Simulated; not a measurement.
**Geometry relaxation, with input and output: CH₄AsSi**

CH₄AsSi, multiplicity 2, computed with wB97X-V/def2-SVP, UKS.

Figures and captions count atoms from 1; the log counts them from 0 in places.

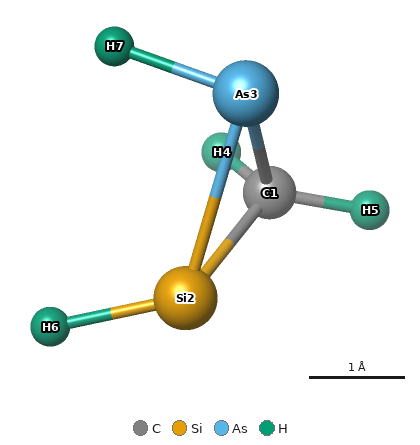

The input geometry (ball-and-stick view, seen at a tilt; atoms are numbered from 1 in the order of the input).

Input file:
```yaml
basis:
  gaussian:
    orbitals: def2-SVP
crystal:
  periodic: [false, false, false]
  atoms:
    - {symbol: C, position_ang: [-0.770300, 0.017900, -0.576000]}
    - {symbol: Si, position_ang: [0.707800, 0.663100, 0.315700]}
    - {symbol: As, position_ang: [-0.538100, -1.122700, 1.107200]}
    - {symbol: H, position_ang: [-0.667200, -0.524000, -1.509300]}
    - {symbol: H, position_ang: [-1.690700, 0.591800, -0.522300]}
    - {symbol: H, position_ang: [2.040800, 0.422300, -0.277100]}
    - {symbol: H, position_ang: [0.428400, -2.079400, 0.415600]}
magnetization:
  spin_polarized: true
  initial_magnetization: 1
hamiltonian:
  xc: {name: wB97X-V}
relax: {}
```

Run on 1 thread of Arm Neoverse V2, 112 GiB of memory available, shared host.

Launch command:
```bash
dft run run.yaml --threads 1 --pin off --max-ram 3480MiB --events-out events.jsonl --progress --plain --runs-dir runs
```

The program's output:
```
The last accepted step is kept in runs//last_step.txt (removed where the run ends without a failure and the disk answers)
Functional definition: wB97X-V
  name "wB97X-V"
  parameter omega = 0.3/bohr
  parameter cx = 0.167
  parameter cx1 = 0.603
  parameter cx2 = 1.194
  parameter css0 = 0.556
  parameter css1 = -0.257
  parameter cos0 = 1.219
  parameter cos1 = -1.850
  parameter b = 6.0
  parameter c = 0.01
  exchange = spin_sum(e_x_unif_sr(omega)*poly(b97_u_x, 1 - cx, cx1, cx2)) + cx*exact_x_sr(omega) + exact_x_lr(omega)
  correlation = spin_sum(e_c_pw_same_spin*poly(b97_u_same, css0, css1))
      + integral(e_c_pw_opposite_spin*poly(b97_u_opposite, cos0, cos1)) + vv10(b, c)
884 factors; integrals over basis functions are off by at most 3.4e-4 eV
293 factors; integrals over basis functions are off by at most 4.6e-7 eV
mean field evaluation 1: about -69798.8294 eV, gradient 2.1e1 eV
mean field evaluation 2: about -69799.3478 eV, gradient 1.8e1 eV
mean field evaluation 4: about -69801.0470 eV, gradient 5.3e-1 eV
mean field evaluation 8: about -69801.0601 eV, gradient 4.9e-2 eV
mean field evaluation 16: about -69801.0603 eV, gradient 2.7e-4 eV
mean field -69801.06028239 eV, -2565.1416525199 hartree, gradient 7.1e-5 eV, S^2 0.752944; 0 other end points of the search recorded, 0 dependent functions left out
the calculation of the forces begins
reference -69801.06028120 eV, -2565.1416524760 hartree; 29, 28 occupied and 55, 56 virtual orbitals, 884 factors
relax step   1: F+E_penalty+E_count = -69801.06028239 eV  Δ(F+E_penalty+E_count) = +0.000e0 eV  max|allowed force component| = 4.709e-1 eV/Å  Δτ_max = 0.0000 Å  (34 SCF iters, accepted)
these checks for a lower state are left out or cut short: starts, cluster_reference, orbital_swaps, neighbouring_geometries, increment
884 factors; integrals over basis functions are off by at most 3.4e-4 eV
293 factors; integrals over basis functions are off by at most 4.7e-7 eV
mean field -69801.08009951 eV, -2565.1423807855 hartree, gradient 2.3e-5 eV, S^2 0.753179; 0 other end points of the search recorded, 0 dependent functions left out
the calculation of the forces begins
reference -69801.08009830 eV, -2565.1423807411 hartree; 29, 28 occupied and 55, 56 virtual orbitals, 884 factors
relax step   2: F+E_penalty+E_count = -69801.08009951 eV  Δ(F+E_penalty+E_count) = -1.982e-2 eV  max|allowed force component| = 1.682e-1 eV/Å  Δτ_max = 0.0508 Å  (38 SCF iters, accepted)
these checks for a lower state are left out or cut short: starts, cluster_reference, orbital_swaps, neighbouring_geometries, increment
884 factors; integrals over basis functions are off by at most 3.3e-4 eV
293 factors; integrals over basis functions are off by at most 4.7e-7 eV
mean field -69801.08323921 eV, -2565.1424961675 hartree, gradient 2.3e-5 eV, S^2 0.753402; 0 other end points of the search recorded, 0 dependent functions left out
the calculation of the forces begins
reference -69801.08323800 eV, -2565.1424961228 hartree; 29, 28 occupied and 55, 56 virtual orbitals, 884 factors
relax step   3: F+E_penalty+E_count = -69801.08323921 eV  Δ(F+E_penalty+E_count) = -3.140e-3 eV  max|allowed force component| = 3.838e-2 eV/Å  Δτ_max = 0.0247 Å  (37 SCF iters, accepted)
these checks for a lower state are left out or cut short: starts, cluster_reference, orbital_swaps, neighbouring_geometries, increment
884 factors; integrals over basis functions are off by at most 3.3e-4 eV
293 factors; integrals over basis functions are off by at most 4.7e-7 eV
mean field evaluation 32: about -69801.0744 eV, gradient 2.7e-1 eV
mean field -69801.08327761 eV, -2565.1424975786 hartree, gradient 1.7e-5 eV, S^2 0.753429; 0 other end points of the search recorded, 0 dependent functions left out
the calculation of the forces begins
reference -69801.08327639 eV, -2565.1424975339 hartree; 29, 28 occupied and 55, 56 virtual orbitals, 884 factors
relax step   4: F+E_penalty+E_count = -69801.08327761 eV  Δ(F+E_penalty+E_count) = -3.840e-5 eV  max|allowed force component| = 2.455e-2 eV/Å  Δτ_max = 0.0099 Å  (33 SCF iters, accepted)
these checks for a lower state are left out or cut short: starts, cluster_reference, orbital_swaps, neighbouring_geometries, increment
884 factors; integrals over basis functions are off by at most 3.3e-4 eV
293 factors; integrals over basis functions are off by at most 4.7e-7 eV
mean field -69801.08343873 eV, -2565.1425034997 hartree, gradient 6.9e-5 eV, S^2 0.753430; 0 other end points of the search recorded, 0 dependent functions left out
the calculation of the forces begins
reference -69801.08343752 eV, -2565.1425034551 hartree; 29, 28 occupied and 55, 56 virtual orbitals, 884 factors
relax step   5: F+E_penalty+E_count = -69801.08343873 eV  Δ(F+E_penalty+E_count) = -1.611e-4 eV  max|allowed force component| = 4.976e-3 eV/Å  Δτ_max = 0.0054 Å  (29 SCF iters, accepted)
```

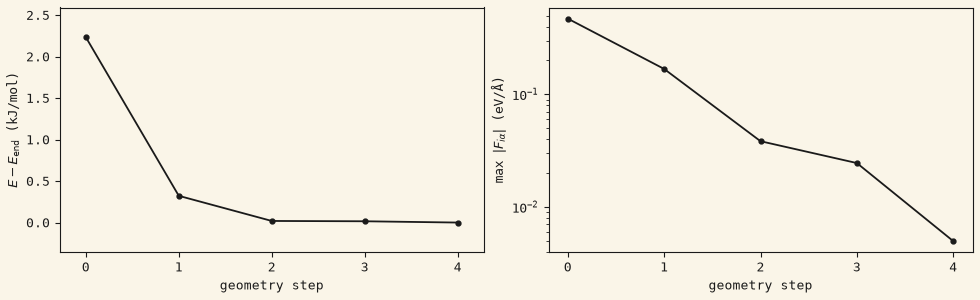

Progress of the relaxation, step by step (the first geometry is step 0 here and step 1 in the log).

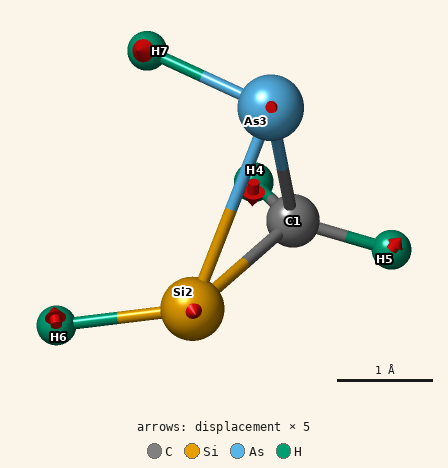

The starting structure with the displacements as red arrows, magnified 5 times (ball-and-stick view, seen at a tilt). The two geometries are laid on each other by the best rigid fit. H4 moves most after the best rigid fit: 0.065 Å. By element the largest moves are H 0.065 Å, Si 0.031 Å, As 0.017 Å, C 0.010 Å. Distances before and after: Si2–H6 1.479 → 1.500 Å, C1–Si2 1.843 → 1.861 Å, C1–H4 1.084 → 1.098 Å, C1–H5 1.086 → 1.099 Å. Among the angles that change: C1–Si2–H6 118.2° → 114.4°, As3–C1–H4 114.8° → 117.2°, As3–Si2–H6 119.8° → 117.5°. The energy falls by 2.23 kJ/mol in 4 geometry steps. Largest force component: 0.47 eV/Å at the start, 0.005 eV/Å at the end. (Atoms are counted from 1 in the order of the input.)

```
884 factors; integrals over basis functions are off by at most 3.3e-4 eV
293 factors; integrals over basis functions are off by at most 4.7e-7 eV
mean field -69801.08343873 eV, -2565.1425034997 hartree, gradient 6.9e-5 eV, S^2 0.753430; 1 other end points of the search recorded, 0 dependent functions left out
the calculation of the forces begins
reference -69801.08343752 eV, -2565.1425034551 hartree; 29, 28 occupied and 55, 56 virtual orbitals, 884 factors
Total energy: -69801.08343752 eV, -2565.1425034551 hartree
Atom 0 at    -0.765980     0.024018    -0.583039 Å, force     0.002911    -0.004976    -0.002380 eV/Å
Atom 1 at     0.709946     0.678354     0.343005 Å, force    -0.000941    -0.003521    -0.002115 eV/Å
Atom 2 at    -0.548145    -1.126598     1.093613 Å, force    -0.001958     0.001807    -0.001733 eV/Å
Atom 3 at    -0.658862    -0.477498    -1.553837 Å, force    -0.002435     0.003187     0.003226 eV/Å
Atom 4 at    -1.715079     0.572462    -0.507779 Å, force     0.003797     0.000831     0.001237 eV/Å
Atom 5 at     2.029451     0.381508    -0.304862 Å, force    -0.002628     0.002123     0.000798 eV/Å
Atom 6 at     0.459369    -2.083246     0.466699 Å, force     0.001254     0.000549     0.000967 eV/Å
Dipole moment:     0.052407     0.067086    -0.169803 e Å
```

Trajectory as extended XYZ (Å, eV, eV/Å), 5 frames, from step=1 to step=5:
```
7
Properties=species:S:1:pos:R:3:forces:R:3 step=1 energy=-69801.06028
C    -0.7703    0.0179   -0.5760    0.1574  -0.1529   0.1946
Si    0.7078    0.6631    0.3157   -0.0141   0.3105   0.4156
As   -0.5381   -1.1227    1.1072   -0.0142  -0.0303  -0.0236
H    -0.6672   -0.5240   -1.5093   -0.0107  -0.1717  -0.4709
H    -1.6907    0.5918   -0.5223   -0.3992   0.1854   0.0246
H     2.0408    0.4223   -0.2771    0.2830  -0.1189  -0.2078
H     0.4284   -2.0794    0.4156   -0.0022  -0.0221   0.0675
7
Properties=species:S:1:pos:R:3:forces:R:3 step=2 energy=-69801.08010
C    -0.7674    0.0216   -0.5815    0.0121  -0.0767   0.0142
Si    0.7076    0.6768    0.3277    0.0702   0.1139   0.1682
As   -0.5366   -1.1220    1.1029   -0.0400  -0.0248  -0.0409
H    -0.6579   -0.4886   -1.5445   -0.0257  -0.0367  -0.0835
H    -1.7096    0.5763   -0.5098   -0.0922   0.0343  -0.0044
H     2.0380    0.4047   -0.2937    0.0644  -0.0370  -0.0776
H     0.4367   -2.0998    0.4527    0.0112   0.0270   0.0238
7
Properties=species:S:1:pos:R:3:forces:R:3 step=3 energy=-69801.08324
C    -0.7658    0.0232   -0.5827   -0.0181  -0.0105  -0.0082
Si    0.7104    0.6760    0.3428    0.0235   0.0246  -0.0047
As   -0.5474   -1.1259    1.0975   -0.0004  -0.0098  -0.0384
H    -0.6569   -0.4785   -1.5542   -0.0114   0.0095   0.0355
H    -1.7153    0.5723   -0.5082    0.0248  -0.0089  -0.0045
H     2.0322    0.3883   -0.3063   -0.0187  -0.0065   0.0074
H     0.4534   -2.0864    0.4649    0.0004   0.0016   0.0129
7
Properties=species:S:1:pos:R:3:forces:R:3 step=4 energy=-69801.08328
C    -0.7669    0.0258   -0.5835    0.0166  -0.0245  -0.0114
Si    0.7093    0.6799    0.3428    0.0037  -0.0190  -0.0054
As   -0.5466   -1.1276    1.0915   -0.0172   0.0153   0.0193
H    -0.6602   -0.4773   -1.5537    0.0000   0.0159   0.0024
H    -1.7160    0.5747   -0.5088    0.0061  -0.0106   0.0094
H     2.0290    0.3802   -0.3042   -0.0065   0.0087   0.0003
H     0.4620   -2.0867    0.4698   -0.0027   0.0142  -0.0147
7
Properties=species:S:1:pos:R:3:forces:R:3 step=5 energy=-69801.08344
C    -0.7660    0.0240   -0.5830    0.0029  -0.0050  -0.0024
Si    0.7099    0.6784    0.3430   -0.0009  -0.0035  -0.0021
As   -0.5481   -1.1266    1.0936   -0.0020   0.0018  -0.0017
H    -0.6589   -0.4775   -1.5538   -0.0024   0.0032   0.0032
H    -1.7151    0.5725   -0.5078    0.0038   0.0008   0.0012
H     2.0295    0.3815   -0.3049   -0.0026   0.0021   0.0008
H     0.4594   -2.0832    0.4667    0.0013   0.0005   0.0010
```

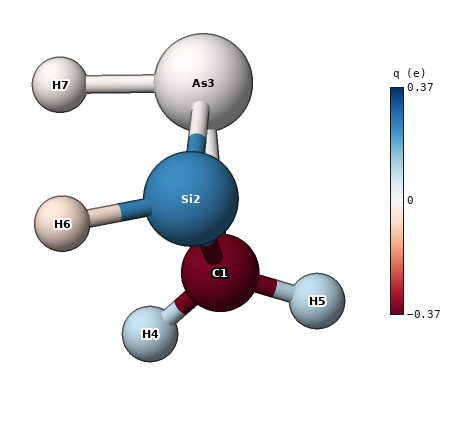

Mulliken charges, as the colour of each atom (ball-and-stick view, seen at a tilt; atoms are numbered from 1 in the order of the input). By element: C −0.35, Si +0.24, As −0.01 and H −0.05 to +0.10 e.

Results in brief:

```json
{"quantity": "outcome", "value": "converged"}
{"quantity": "total energy", "value": "−2565.142503 hartree"}
{"quantity": "basis functions", "value": "84"}
{"quantity": "largest force", "value": "0.006 eV/Å"}
{"quantity": "⟨S²⟩", "value": "0.753"}
{"quantity": "SCF solution under orbital rotations", "value": "stable"}
{"quantity": "dipole moment", "value": "0.91 D"}
{"quantity": "wall time", "value": "93 s"}
{"quantity": "peak memory", "value": "0.37 GiB"}
```
